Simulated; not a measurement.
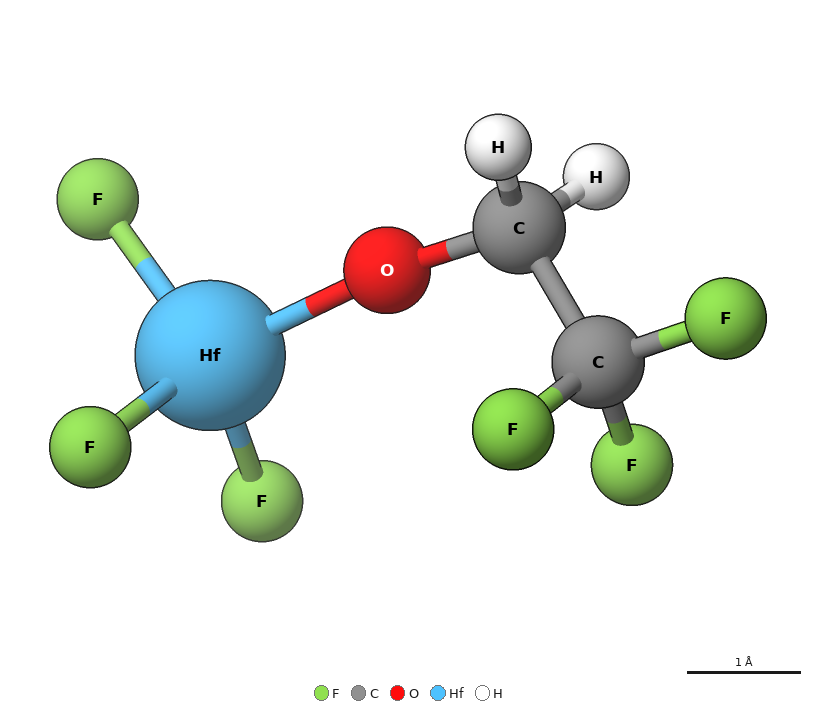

Starting geometry of the run.

Input file:

```yaml
crystal:
  periodic: [false, false, false]
  atoms:
    - {symbol: F, position_ang: [-0.709290, -0.136574, -2.084727]}
    - {symbol: C, position_ang: [-1.499795, -0.019585, -1.013941]}
    - {symbol: F, position_ang: [-2.664054, 0.499422, -1.413132]}
    - {symbol: F, position_ang: [-1.731693, -1.252007, -0.553038]}
    - {symbol: C, position_ang: [-0.876420, 0.866099, 0.047093]}
    - {symbol: O, position_ang: [0.327579, 0.347651, 0.472569]}
    - {symbol: Hf, position_ang: [1.957426, -0.556396, 0.899342]}
    - {symbol: F, position_ang: [1.593347, -2.305864, 1.553957]}
    - {symbol: F, position_ang: [3.070518, -0.677039, -0.639570]}
    - {symbol: F, position_ang: [2.866607, 0.434895, 2.247626]}
    - {symbol: H, position_ang: [-1.589219, 0.938731, 0.874690]}
    - {symbol: H, position_ang: [-0.745015, 1.860675, -0.390879]}
basis:
  gaussian: {orbitals: def2-SVP}
magnetization: {spin_polarized: true, initial_magnetization: 0}
hamiltonian: {xc: {name: revPBE}, dispersion: d3bjatm}
md: {timestep: 0.5 fs, n_steps: 20, ensemble: nvt_nose_hoover, temperature: 700, initial_velocities: maxwell_boltzmann, seed: 147}
```

It was started with:

```sh
dft run in.yaml --threads 2 --pin off --events-out ev --progress --plain --max-ram 22528MiB --backend cpu
```

Output (its end):

```
mean field -21749.05616403 eV, -799.2630719882 hartree, gradient 1.5e-5 eV, S^2 0.000000; 0 other end points of the search recorded, 0 dependent functions left out
the calculation of the forces begins
reference -21749.05625582 eV, -799.2630753614 hartree; 44, 44 occupied and 124, 124 virtual orbitals, 1777 factors
1777 factors; their error is unknown
mean field -21749.05616403 eV, -799.2630719882 hartree, gradient 1.6e-5 eV, S^2 0.000000; 1 other end points of the search recorded, 0 dependent functions left out
the calculation of the forces begins
reference -21749.05625582 eV, -799.2630753614 hartree; 44, 44 occupied and 124, 124 virtual orbitals, 1777 factors
md step    20: t =    10.00 fs  T =   518.3 K  F+E_penalty+E_count = -21749.61473842 eV  E_kin = 0.670012 eV  conserved = -21748.94564411 eV  (36 SCF iters, 3 dispersion substeps)
Total energy: -21749.61483021 eV, -799.2836025919 hartree
Atom 0 at    -0.674309    -0.066644    -2.102450 Å, force    -0.082340    -0.644609     0.106998 eV/Å
Atom 1 at    -1.481359    -0.012217    -1.019163 Å, force    -0.171044    -1.259122     0.899505 eV/Å
Atom 2 at    -2.630775     0.520225    -1.358672 Å, force    -1.888474     0.303931    -1.086290 eV/Å
Atom 3 at    -1.757832    -1.315431    -0.513440 Å, force     0.798917     1.462239    -0.914267 eV/Å
Atom 4 at    -0.924186     0.901350     0.027493 Å, force     1.921180    -1.607445     1.020698 eV/Å
Atom 5 at     0.329156     0.370226     0.442275 Å, force    -0.268718     0.279700     0.168770 eV/Å
Atom 6 at     1.960007    -0.568632     0.877418 Å, force    -0.042717     0.186171     1.478912 eV/Å
Atom 7 at     1.621626    -2.315601     1.680673 Å, force     0.049476     0.467415    -0.413175 eV/Å
Atom 8 at     3.083759    -0.667488    -0.676072 Å, force     0.180195    -0.047651    -0.202209 eV/Å
Atom 9 at     2.777568     0.476570     2.331896 Å, force    -0.284225    -0.479900    -0.836403 eV/Å
Atom 10 at    -1.618116     0.961841     0.885289 Å, force    -0.122949     0.197946    -0.012128 eV/Å
Atom 11 at    -0.746984     1.841354    -0.470189 Å, force    -0.089303     1.141325    -0.210410 eV/Å
Dipole moment:    -0.333261     0.414750    -0.100897 e Å
```

The run converged.

The calculation behind this (12 atoms in its input) took 2.7 min of wall time on 2 threads of AMD EPYC 7R13. The host was shared, so the time is rough. The program was a development build.
